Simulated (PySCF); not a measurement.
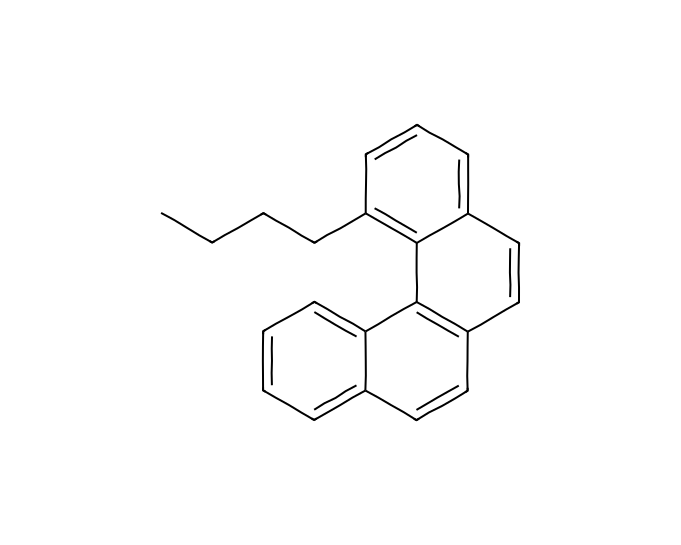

The computed structure is the end point of a GFN2-xTB optimisation. No frequency run is at hand to confirm it as a minimum. Properties computed with PBE0/6-31G*, gas phase (PySCF 2.14.0). Excitations: vertical, Tamm–Dancoff approximation.

What does the calculation give?

The species is C22H20 (`CCCCc1cccc2ccc3ccc4ccccc4c3c12`).
- dipole moment: 0.14 D
- HOMO energy (Kohn–Sham orbital): −5.68 eV
- LUMO energy (Kohn–Sham orbital): −1.18 eV
- HOMO–LUMO gap: 4.50 eV
- mean static polarisability: 230.0 bohr³
- lowest vertical singlet excitation: 3.73 eV
- its oscillator strength: 0.000
- brightest of the 6 lowest singlets: 4.82 eV
- its oscillator strength: 0.44

Run time: the PySCF run behind this (42 atoms in its input) took 25 s on 2 threads of Arm Neoverse V2, with a peak memory of 1 GiB. The host was shared, so the time is rough.
